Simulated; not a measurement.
# O on the Ag(100) surface

O atoms on one face of an Ag(100) slab of four planes, one for every four atoms of the outermost plane. The atoms were relaxed with PBE. Deeper planes are drawn paler.

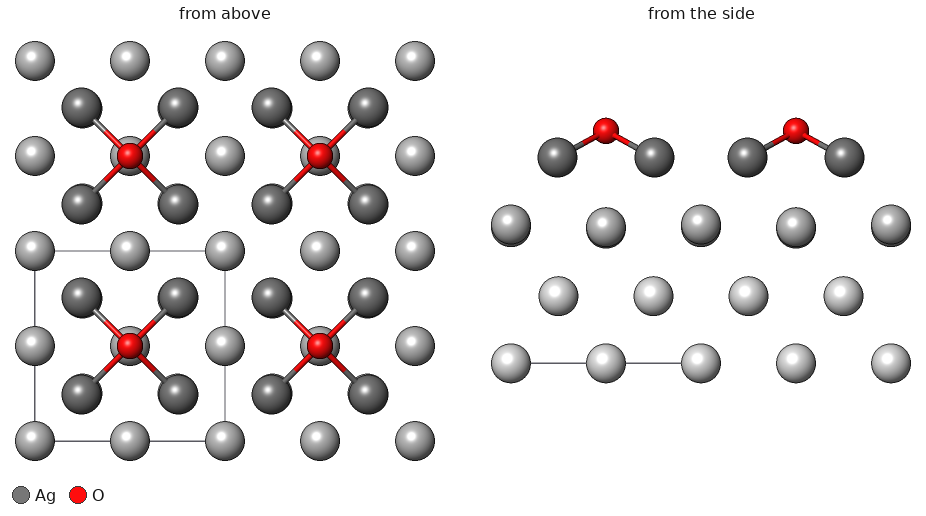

Each O sits in a hollow between four atoms, 0.81 Å above the outermost plane of Ag, with O–Ag distances of 2.24 Å. Whether another site would be lower in energy isn't told by this run.

Cost of the run (relaxation of atoms and DOS, PBE, Ag16O, 17 atoms, k-mesh 6×6×1, cutoff 420 eV): 5 min of wall time on 4 threads of Arm Neoverse N1, shared host.
